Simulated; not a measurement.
# 64SiO₂–25Y₂O₃–11Al₂O₃ (mol %) glass: a cell of the computed structure

A 64SiO₂–25Y₂O₃–11Al₂O₃ (mol %) glass at 3.45 g/cm³. The cell comes from a melt at 5000 K, run with the pair potential of Pedone and co-workers (2006) and cooled to 300 K at 30 K/ps; then Y took the place of Er. After that the atoms were relaxed with revPBE in the fixed cell. The frame is the periodic cell; solids at its faces reach over the edge.

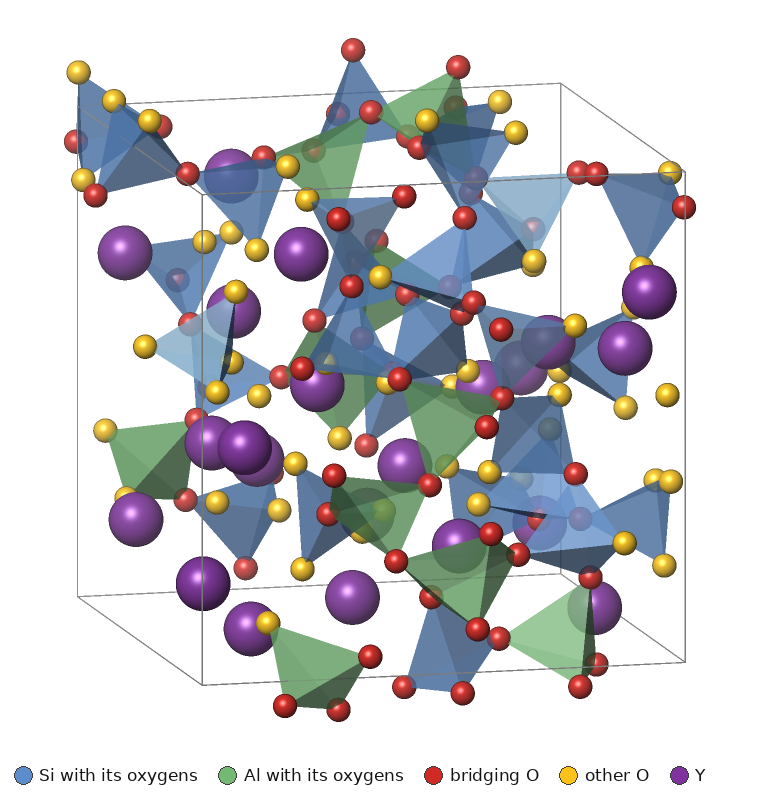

Each solid has a Si or Al atom inside and that atom's oxygens at its corners. 51 of the 104 oxygens (red) bridge: they belong to two or more such atoms. The other 53 (yellow) don't. Neighbouring polyhedra share one corner each, never an edge. From a yellow oxygen the nearest Y is 2.2 Å away on average, from a red one 3.1 Å: Y sits where the network is cut.

Run time: 3.5 min on 8 threads of Intel Xeon 6975P-C (Granite Rapids), shared host (relaxation of atoms, revPBE, Y11Al5Si14O52, 164 atoms, k-mesh 1×1×1, cutoff 420 eV).
